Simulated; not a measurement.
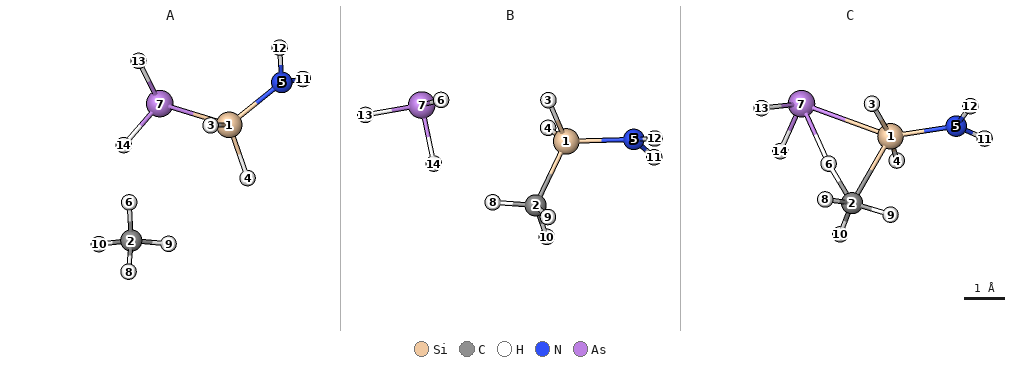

Three geometries of CH₁₀AsNSi: a saddle point and the two minima that it joins, in shuffled order. A ball-and-stick model, seen at a tilt. Sticks join atoms that are closer than about 1.2 times the sum of their covalent radii (a little more with hydrogen).

Stationary points at PBE0-D4/def2-TZVP, single-point energies with CCSD(T)/CBS, PBE-QIDH, RPA@PBE, B97M-V, wB97M-V, PBE-D4 (def2-TZVPP where no basis is named). The energies are electronic, without zero-point or thermal terms, and both ends are the minima reached downhill from the saddle, with any fragments still in contact. CCSD(T)/CBS stands for a frozen-core estimate: MP2 correlation extrapolated from def2-TZVPP and def2-QZVPP, CCSD(T) minus MP2 from the smaller set.

Q: Which frame is the transition state, what reaction does it lead through, and what barrier is to be expected?

A: Frame C is the saddle point. Counted by bonded pieces, B holds AsH₃ + CH₇NSi and A holds CH₄ + SiAsH₆N. From B over the saddle to A, bonds form: Si1–As7 (4.13 → 2.63 → 2.38 Å), C2–H6 (3.67 → 1.38 → 1.09 Å). Bonds break: Si1–C2 (1.87 → 2.10 → 4.01 Å), H6–As7 (1.52 → 1.98 → 4.07 Å). The saddle has one imaginary mode, 1070i cm⁻¹. With CCSD(T)/CBS the barrier is 2.63 eV from B and 2.97 eV from A, and A lies 0.35 eV below B.

| level | barrier from B (eV) | barrier from A (eV) | A less B (eV) |
| --- | --- | --- | --- |
| CCSD(T)/CBS | 2.63 | 2.97 | −0.35 |
| PBE-QIDH | 2.53 | 2.89 | −0.36 |
| RPA@PBE | 2.72 | 3.02 | −0.29 |
| B97M-V | 2.54 | 2.85 | −0.31 |
| wB97M-V | 2.63 | 2.93 | −0.30 |
| PBE-D4 | 2.09 | 2.49 | −0.40 |

Against CCSD(T)/CBS, wB97M-V comes closest on the barrier from B (+0.00 eV) and PBE-D4 misses most (−0.54 eV).

Limits of the set-up: the start holds two separate molecules, 2.8 Å apart at their closest, whose relative position is a soft coordinate.

Cost: 18 of the runs behind this (inputs of 14 atoms) took 1.7 s to 2.7 min of wall time each (median 7 s), on 8 threads of Arm Neoverse V1. Of these: PBE-D4/def2-TZVPP (3 runs), 1.7 to 1.9 s each; B97M-V/def2-TZVPP (3 runs), 7 to 7.5 s each; wB97M-V/def2-TZVPP (3 runs), 7 to 12 s each; PBE0-D4/def2-TZVP vibrational analysis (3 runs), 2.4 to 2.7 min each. Launch command: `dft run in.yaml --threads 8 --pin off --events-out ev --progress --plain --max-ram 19148MiB`. The times give a sense of scale, and aren't a controlled comparison. The hosts were shared, and the program was a development build.
